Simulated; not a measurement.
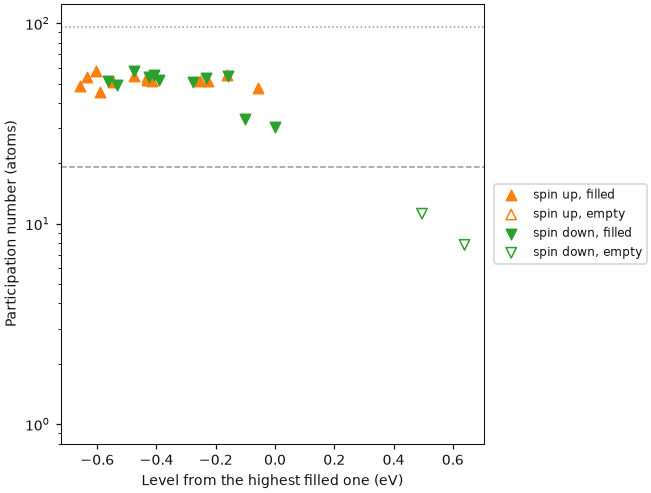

Levels near the gap of a 96-atom cell against the number of atoms over which each spreads (dotted: all atoms; dashed: a fifth of them). Host AlN with Mg on a site of Al.

Structure: Al47N48Mg (defect cell), 96 atoms in the cell, cell charge +1 e.

Method: DFT, HSE06, PAW, plane waves, one k point, (0.25, 0.25, 0.25), 420 eV cutoff, Fermi-Dirac smearing of 0.01 eV.

### Which of these levels are localised (under the dashed line)?

2 of the 26 levels shown spread over less than a fifth of the cell: 0.50 eV (spin down, empty, over about 11 atoms, mostly N) and 0.64 eV (spin down, empty, over about 8 atoms, mostly N).

### How far apart are the highest filled and the lowest empty level?

The lowest empty level lies 0.50 eV above the highest filled one.

### What is the spin state?

The cell's moment is 2.0 μB.

One k point in a finite cell, so levels carry errors of tenths of an eV.

A run of the HSE06 single point behind this (96 atoms in its input) took 51 s (wall time) on one NVIDIA GB300 GPU, with 8 threads of Arm Neoverse V2. The host was shared, so the time is rough. The program was a development build.
